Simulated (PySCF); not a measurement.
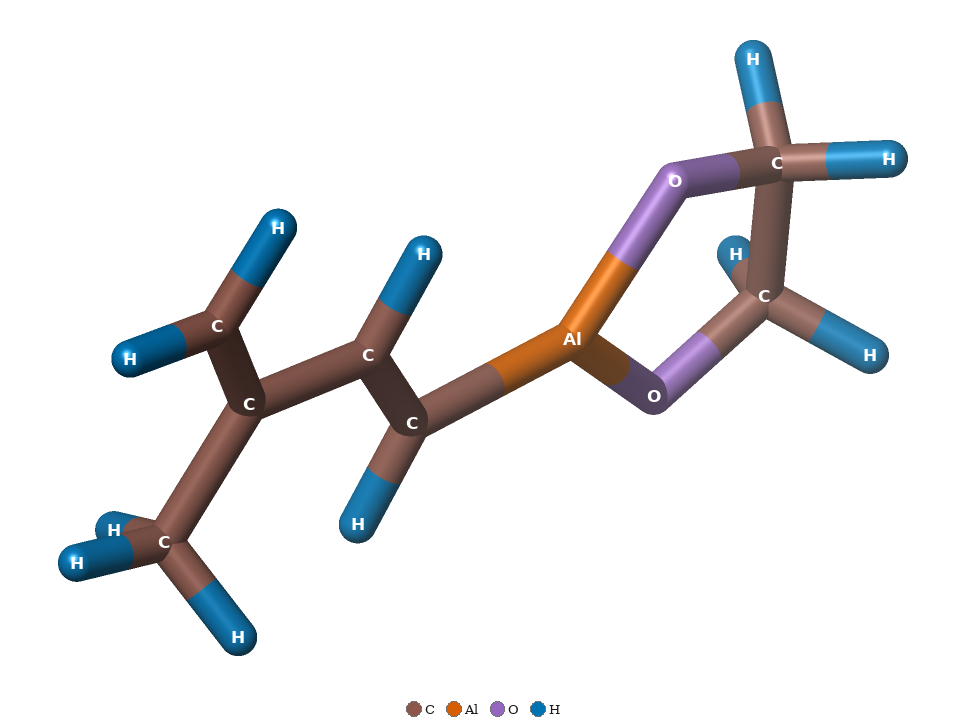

The geometry was computed by an optimisation with GFN2-xTB. No frequency run is at hand to confirm it as a minimum. Level of theory: PBE0/pcSseg-1, gas phase (PySCF 2.14.0).

**What is the dipole moment?**

1.55 D.

**What is the HOMO energy (Kohn–Sham orbital)?**

−7.11 eV.

**Estimate the LUMO energy (Kohn–Sham orbital).**

−1.54 eV.

The geometry is semi-empirical. Around Al such bond lengths and angles can be off by a tenth of an ångström or more and by several degrees, and values that hang on the shape move with them.

Run time: the PBE0/pcSseg-1 NMR shielding run behind this (21 atoms in its input) took 57 s of wall time on one thread of Arm Neoverse V1, with a peak memory of 0.97 GiB. The host was shared, so the time is rough.
